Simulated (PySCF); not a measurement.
NMR shielding calculation, with input and output: C$_{3}$H$_{6}$N$_{2}$Si

System: C$_{3}$H$_{6}$N$_{2}$Si.
Method: GIAO PBE0/pcSseg-1 NMR shielding, non-relativistic, IEF-PCM dichloromethane (PySCF 2.14.0).

The geometry comes from this level: GFN2-xTB, coordinate held. Figures and captions count atoms from 1; the log counts them from 0 in places.

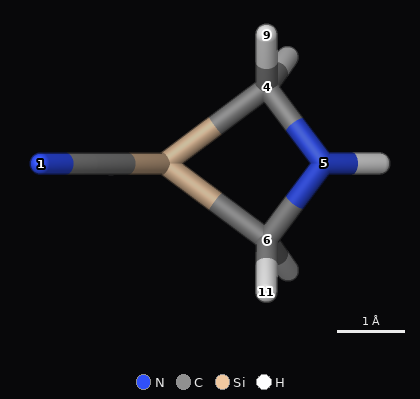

The structure (stick view, seen at a tilt; atoms are numbered from 1 in the order of the input).

## Results in brief

| quantity | value |
| --- | --- |
| outcome | converged |
| total energy | −516.457597 hartree |
| HOMO | −6.89 eV |
| LUMO | −0.96 eV |
| dipole moment | 5.92 D |
| isotropic shielding, N | −82.7 to 234.4 ppm |
| isotropic shielding, C | 57.3 to 141.5 ppm |
| isotropic shielding, Si | 381.2 ppm |
| isotropic shielding, H | 26.3 to 29.9 ppm |
| hardware | 1 CPU thread, shared host |
| wall time | 18 s |
| peak memory | 0.68 GiB |

## Input
```
{"job": {"kind": "nmr", "xc": "PBE0", "basis": "pcSseg-1", "solvent": "dichloromethane", "every": 1, "pop": false}, "charge": 0, "multiplicity": 1}
N      3.439473    -0.331802    -0.446575
C      2.392620    -0.160968    -0.014829
Si     0.703510     0.123159     0.721444
C     -0.497634     1.113279    -0.391715
N     -1.125152    -0.136695    -0.895764
C     -0.640078    -1.101963     0.125712
H      0.872795     0.442128     2.138486
H     -1.185081     1.754887     0.167500
H     -0.095657     1.700377    -1.219409
H     -2.130174    -0.045586    -0.783081
H     -0.332376    -2.036770    -0.346134
H     -1.385598    -1.345329     0.888348
```

The first line tells a small driver script what to run in PySCF; the rest is the geometry in Å.

Run as:
```bash
OMP_NUM_THREADS=1 python <driver script> task.json out
```

## Log
```
coarse grid: 10728 points
cycle   1  E = -516.3765090653  dE =  6.211e-01  |g| = 4.349e-01  |ddm| = 3.199e+00
cycle   2  E = -516.3100031230  dE =  6.651e-02  |g| = 7.022e-01  |ddm| = 8.727e-01
cycle   3  E = -516.4204875468  dE = -1.105e-01  |g| = 1.443e-01  |ddm| = 5.128e-01
cycle   4  E = -516.4246145279  dE = -4.127e-03  |g| = 4.404e-02  |ddm| = 1.086e-01
cycle   5  E = -516.4250276023  dE = -4.131e-04  |g| = 9.849e-03  |ddm| = 3.498e-02
cycle   6  E = -516.4250496991  dE = -2.210e-05  |g| = 2.255e-03  |ddm| = 1.064e-02
cycle   7  E = -516.4250507727  dE = -1.074e-06  |g| = 6.097e-04  |ddm| = 2.120e-03
final grid: 99768 points
cycle   8  E = -516.4575844789  dE = -2.025e-05  |g| = 7.037e-03  |ddm| = 2.044e-02
cycle   9  E = -516.4575771782  dE =  7.301e-06  |g| = 8.864e-03  |ddm| = 1.306e-02
cycle  10  E = -516.4575970098  dE = -1.983e-05  |g| = 9.093e-04  |ddm| = 7.375e-03
cycle  11  E = -516.4575971472  dE = -1.374e-07  |g| = 5.111e-04  |ddm| = 7.805e-04
cycle  12  E = -516.4575972011  dE = -5.384e-08  |g| = 9.262e-05  |ddm| = 3.095e-04
cycle  13  E = -516.4575972030  dE = -1.939e-09  |g| = 1.766e-05  |ddm| = 8.499e-05
cycle  14  E = -516.4575972031  dE = -6.435e-11  |g| = 5.130e-06  |ddm| = 1.972e-05
```

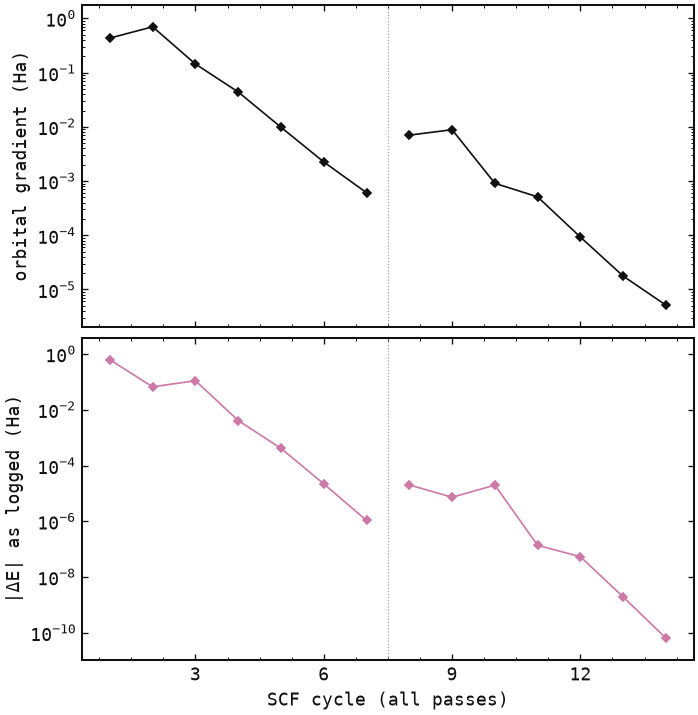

Convergence of the self-consistent field: orbital gradient and size of the energy change against the SCF cycle. The dotted line marks the change from a coarse to the final integration grid. The first 7 cycles use a coarse grid, the final grid takes over at cycle 8, and the field converges after 14 cycles in all.

```
converged SCF energy = -516.4575972031

GIAO shielding tensors (ppm)
atom      isotropic    diamagn.    paramagn.     s11        s22        s33       span
  0 N      -82.678     338.938    -421.615   -270.352   -265.383    287.701    558.053
  1 C       57.285     261.058    -203.773    -58.772    -57.725    288.351    347.123
  2 Si     381.215     878.244    -497.029    340.113    387.757    415.775     75.662
  3 C      141.360     252.335    -110.975    104.604    133.058    186.419     81.815
  4 N      234.398     320.048     -85.650    181.235    243.366    278.592     97.357
  5 C      141.456     252.334    -110.878    104.639    133.160    186.568     81.929
  6 H       26.304      26.839      -0.534     22.492     25.340     31.081      8.589
  7 H       27.797      30.247      -2.450     24.336     26.408     32.646      8.310
  8 H       28.186      29.985      -1.799     24.763     25.817     33.979      9.216
  9 H       29.874      32.456      -2.583     21.945     28.624     39.052     17.107
 10 H       28.192      30.002      -1.809     24.775     25.824     33.978      9.202
 11 H       27.801      30.252      -2.451     24.343     26.404     32.657      8.314
```

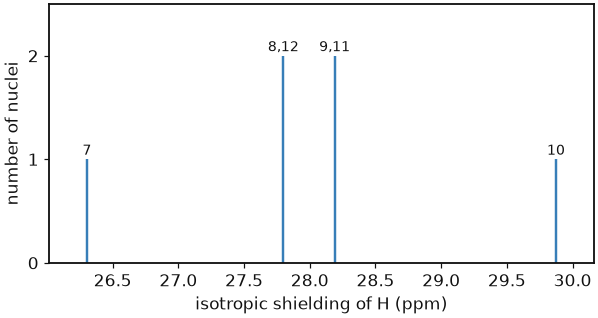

Isotropic shieldings of the hydrogen nuclei in this fixed geometry, labelled by atom number; shielding grows to the right, so chemical shift grows to the left. The least shielded is H7 (26.3 ppm), the most shielded H10 (29.9 ppm).

Hardware used: one thread of Arm Neoverse N1. The machine was shared with other jobs.
